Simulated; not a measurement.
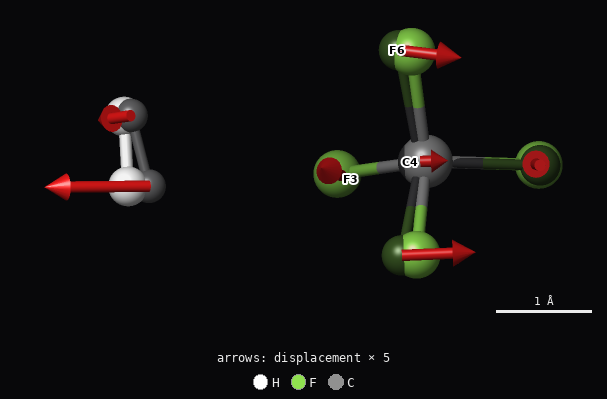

A relaxation of CH₂F₄. The starting structure is drawn faded, the final one solid; red arrows show the displacements, 5 times their true length. The two geometries are superimposed by the best rigid fit.

A ball-and-stick model, seen at a tilt.

Computed with an electronic-structure code, RKS PBE0-D4/def2-TZVP.

The input:
```yaml
crystal:
  periodic: [false, false, false]
  atoms:
    - {symbol: H, position_ang: [0.322208, -0.065153, -2.520192]}
    - {symbol: H, position_ang: [-0.353517, -0.339650, -2.279008]}
    - {symbol: F, position_ang: [0.471095, -1.161957, 0.829530]}
    - {symbol: C, position_ang: [0.007041, 0.080793, 0.959427]}
    - {symbol: F, position_ang: [-0.083093, 0.388715, 2.253957]}
    - {symbol: F, position_ang: [0.837184, 0.932432, 0.357445]}
    - {symbol: F, position_ang: [-1.201019, 0.164719, 0.398841]}
basis:
  gaussian: {orbitals: def2-TZVP}
hamiltonian: {xc: pbe0, dispersion: d4}
relax: {f_tol: 0.005, max_steps: 200}
```

Launched with:
```bash
dft run in.yaml --threads 4 --pin off --events-out ev --progress --plain --max-ram 9574MiB
```

**Atoms of which element are displaced furthest, and by how much?**

Hydrogen: up to 0.23 Å, against 0.16 Å for fluorine.

**What did the optimiser do to the structure, and how much energy did it gain?**

The atom that moves furthest after the best rigid fit is H2 (0.23 Å). By element the largest moves are H 0.23 Å, F 0.16 Å, C 0.06 Å. Near-neighbour distances that change, for instance: H1–H2 0.768 → 0.746 Å, C4–F5 1.334 → 1.318 Å. The energy falls by 0.92 kcal/mol in 14 accepted moves (17 points after the start). Largest force component: 0.85 eV/Å at the start, 0.0011 eV/Å at the end. The line search rejected the trial steps at points 5, 7, 8 of the run, counted from 0. The forces were under the threshold at step 6 (counted from 0), but the run went on from there.

Limits of the set-up: the start holds two separate molecules, 2.9 Å apart at their closest, whose relative position is a soft coordinate.

The PBE0-D4/def2-TZVP relaxation behind this (7 atoms in its input) took 12 s (wall time) on 4 threads of AMD EPYC 9R45. The host was shared with other jobs. The program was a development build.
